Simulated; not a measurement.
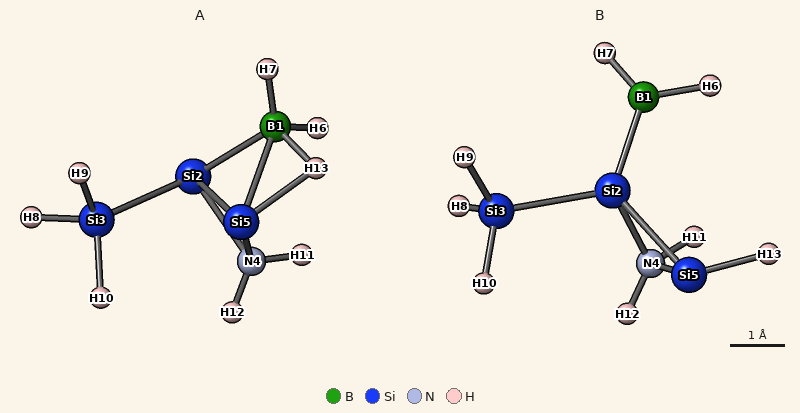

Two geometries of BSi$_{3}$NH$_{8}$, drawn at one scale. One is the start of a relaxation, the other its converged end. The picture is a ball-and-stick view, seen face on.

Computed with RKS LDA/def2-SVP. (no spin polarisation; force threshold 0.02 eV/Å; at most 50 steps)

**Which one is relaxed?**

Structure A is the relaxed one. The run was meant to prepare an end point of a later path (hydrogen shift) calculation, from a guessed geometry; whether the relaxed structure still is that end point isn't judged here. Over 20 accepted moves (22 points after the start) the energy falls by 3.112 eV. The largest force component goes from 4.7 to 0.0081 eV/Å. The line search rejected the trial steps at points 16, 18 of the run, counted from 0. The largest move after the best rigid fit is that of H13, 1.88 Å. By element the largest moves are H 1.88 Å, Si 1.34 Å, B 0.87 Å, N 0.05 Å. Near-neighbour distances that change, for instance: B1–H13 3.941 → 1.316 Å, B1–Si5 3.629 → 2.163 Å, Si3–Si5 3.803 → 2.770 Å, Si5–H13 1.531 → 1.740 Å. New bonds form: B1–H13 (3.94 → 1.32 Å). Among the angles between lasting bonds that change: B1–Si2–Si5 122.5° → 57.4°, Si3–Si2–Si5 118.6° → 70.2°, B1–Si2–N4 114.7° → 83.0°. The run took 74 s on 2 threads of Arm Neoverse N1, with other jobs on the host, peak memory 0.18 GiB.
